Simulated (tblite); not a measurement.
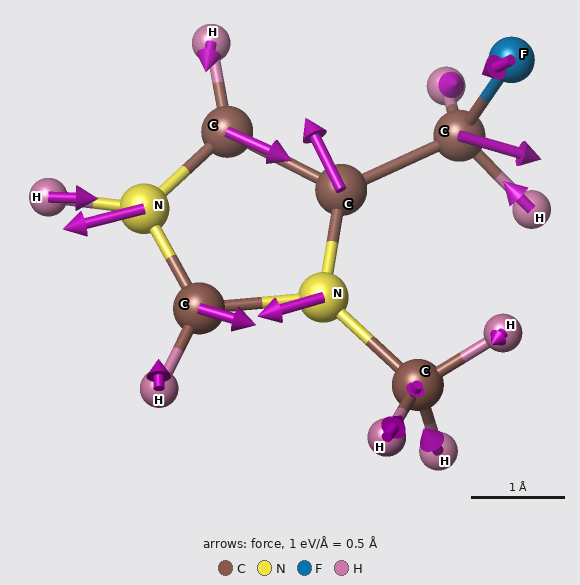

Starting geometry of C5H8FN2 (charge +1) with the computed forces as purple arrows. The picture is a ball-and-stick view, seen at a tilt.

Computed with tblite, GFN2-xTB geometry optimisation, gas phase. 

Q: What follows when this structure is relaxed?

A: It isn't relaxed: the largest force vector, on a C atom, is 1.95 eV/Å. The final displacements have little in common with the starting forces (cosine between the two patterns 0.18). The largest move after the best rigid fit is that of the F atom, 0.81 Å. By element the largest moves are F 0.81 Å, H 0.63 Å, C 0.14 Å, N 0.06 Å. Some distances before and after: C–C 1.405 → 1.367 Å, C–N 1.363 → 1.326 Å, C–H 1.132 → 1.097 Å, H–N 1.045 → 1.012 Å. Among the angles between lasting bonds that change: C–C–C 122.5° → 130.4°, N–C–H 128.4° → 123.0°, N–C–C 127.6° → 122.8°. Among other motions, torsion angles change about C–C by about 35°, C–N by about 25°. The energy falls by 8.65 kcal/mol in 66 geometry steps. Cost: 0.31 s on 1 thread of Arm Neoverse V2, with other jobs on the host.
